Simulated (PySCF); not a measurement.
# C₃H₄F₆N (charge +1): NMR shielding calculation

C₃H₄F₆N, charge +1, computed with GIAO WP04/pcSseg-1 NMR shielding, non-relativistic, gas phase (PySCF 2.14.0).

The geometry comes from this level: GFN2-xTB. It belongs to a series of runs on one base structure; here: WP04/pcSseg-1; grid level 3. Figures and captions count atoms from 1; the log counts them from 0 in places.

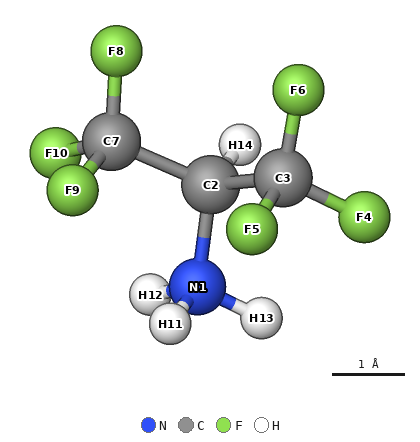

Figure 1. The structure (ball-and-stick view, seen at a tilt; atoms are numbered from 1 in the order of the input).

Key numbers:

```json
{"quantity": "outcome", "value": "converged"}
{"quantity": "total energy", "value": "−784.136168 hartree"}
{"quantity": "HOMO", "value": "−17.53 eV"}
{"quantity": "LUMO", "value": "−7.32 eV"}
{"quantity": "isotropic shielding, N", "value": "197.3 ppm"}
{"quantity": "isotropic shielding, C", "value": "43.3 to 106.9 ppm"}
{"quantity": "isotropic shielding, F", "value": "248.4 to 256.9 ppm"}
{"quantity": "isotropic shielding, H", "value": "25.4 to 27.2 ppm"}
{"quantity": "hardware", "value": "1 CPU thread, shared host"}
{"quantity": "wall time", "value": "1.7 min"}
{"quantity": "peak memory", "value": "0.84 GiB"}
```

Notes:

Settings noted for this run: WP04/pcSseg-1; grid level 3.

Input:
```
{"job": {"kind": "nmr", "xc": "WP04", "basis": "pcSseg-1", "pop": true, "grid": 3}, "charge": 1, "multiplicity": 1}
N     -1.084251    -0.882624    -0.088185
C      0.098144    -0.133739     0.412388
C     -0.257751     1.389249     0.445034
F     -1.305624     1.532860     1.261955
F     -0.645416     1.785060    -0.763439
F      0.735975     2.125347     0.867792
C      1.312765    -0.446101    -0.522869
F      2.404564     0.164920    -0.145166
F      1.009284    -0.122309    -1.775726
F      1.502700    -1.769102    -0.492420
H     -1.327874    -0.575687    -1.051356
H     -0.893708    -1.901159    -0.118450
H     -1.911974    -0.720815     0.514448
H      0.362487    -0.446371     1.433829
```

The first line tells a small driver script what to run in PySCF; the rest is the geometry in Å.

Command:
```bash
OMP_NUM_THREADS=1 python <driver script> task.json out
```

The program's output:
```
coarse grid: 13320 points
cycle   1  E = -783.5374590020  dE =  2.198e+00  |g| = 1.801e+00  |ddm| = 3.265e+00
cycle   2  E = -782.5658381593  dE =  9.716e-01  |g| = 3.153e+00  |ddm| = 2.469e+00
cycle   3  E = -784.0073847422  dE = -1.442e+00  |g| = 1.514e-01  |ddm| = 1.694e+00
cycle   4  E = -784.0110229227  dE = -3.638e-03  |g| = 8.154e-02  |ddm| = 1.759e-01
cycle   5  E = -784.0124383516  dE = -1.415e-03  |g| = 1.973e-02  |ddm| = 6.487e-02
cycle   6  E = -784.0125141391  dE = -7.579e-05  |g| = 4.698e-03  |ddm| = 1.552e-02
cycle   7  E = -784.0125167938  dE = -2.655e-06  |g| = 1.703e-03  |ddm| = 2.900e-03
final grid: 181064 points
cycle   8  E = -784.1361531775  dE = -1.076e-04  |g| = 9.425e-03  |ddm| = 3.298e-02
cycle   9  E = -784.1361318007  dE =  2.138e-05  |g| = 1.503e-02  |ddm| = 1.309e-02
cycle  10  E = -784.1361682556  dE = -3.645e-05  |g| = 6.416e-04  |ddm| = 7.915e-03
cycle  11  E = -784.1361683061  dE = -5.051e-08  |g| = 3.574e-04  |ddm| = 5.181e-04
cycle  12  E = -784.1361683302  dE = -2.411e-08  |g| = 5.270e-05  |ddm| = 2.161e-04
cycle  13  E = -784.1361683306  dE = -4.470e-10  |g| = 2.240e-05  |ddm| = 4.686e-05
```

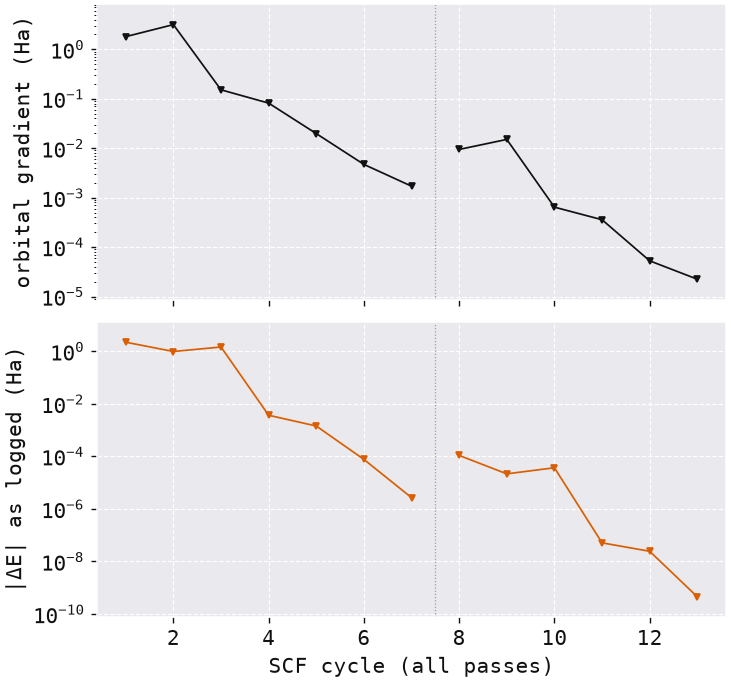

Figure 2. Convergence of the self-consistent field: orbital gradient and size of the energy change against the SCF cycle. The dotted line marks the change from a coarse to the final integration grid. The first 7 cycles use a coarse grid, the final grid takes over at cycle 8, and the field converges after 13 cycles in all.

```
converged SCF energy = -784.1361683306

GIAO shielding tensors (ppm)
atom      isotropic    diamagn.    paramagn.     s11        s22        s33       span
  0 N      197.294     319.878    -122.584    185.614    196.146    210.122     24.508
  1 C      106.914     254.694    -147.780     97.137    109.922    113.684     16.547
  2 C       43.311     242.899    -199.588     30.503     47.559     51.871     21.368
  3 F      248.413     474.818    -226.404    163.532    235.692    346.017    182.486
  4 F      256.874     476.345    -219.471    176.419    256.057    338.145    161.727
  5 F      250.802     472.194    -221.392    182.127    248.923    321.355    139.228
  6 C       43.295     242.933    -199.639     30.482     47.486     51.916     21.434
  7 F      250.629     472.165    -221.536    181.867    248.684    321.335    139.468
  8 F      256.780     476.330    -219.550    176.567    255.896    337.879    161.312
  9 F      248.702     474.882    -226.180    163.645    236.159    346.303    182.657
 10 H       25.358      28.584      -3.225     20.242     22.852     32.981     12.739
 11 H       25.594      26.914      -1.320     18.619     22.816     35.348     16.729
 12 H       25.615      26.897      -1.282     18.678     22.760     35.408     16.730
 13 H       27.209      29.931      -2.722     25.523     25.683     30.419      4.896
```

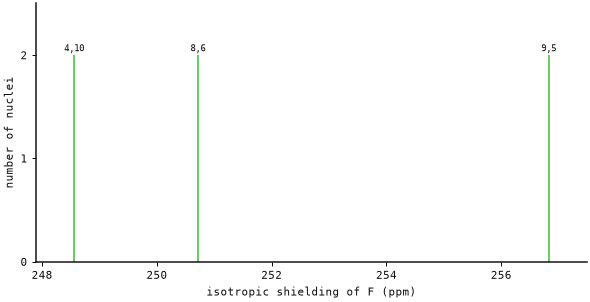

Figure 3. Isotropic shieldings of the fluorine nuclei in this fixed geometry, labelled by atom number; shielding grows to the right, so chemical shift grows to the left. The least shielded is F4 (248.4 ppm), the most shielded F5 (256.9 ppm).

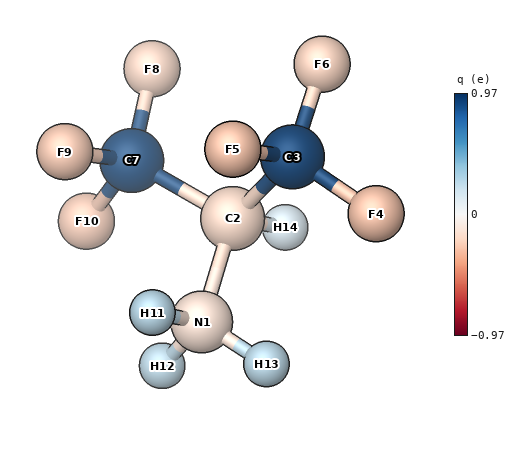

Figure 4. Mulliken charges, as the colour of each atom (ball-and-stick view, seen at a tilt; atoms are numbered from 1 in the order of the input). By element: N −0.15, C −0.20 to +0.92, F −0.28 to −0.22 and H +0.19 to +0.28 e.

Hardware used: one thread of Intel Xeon at 2.5 GHz. The machine was shared with other jobs.
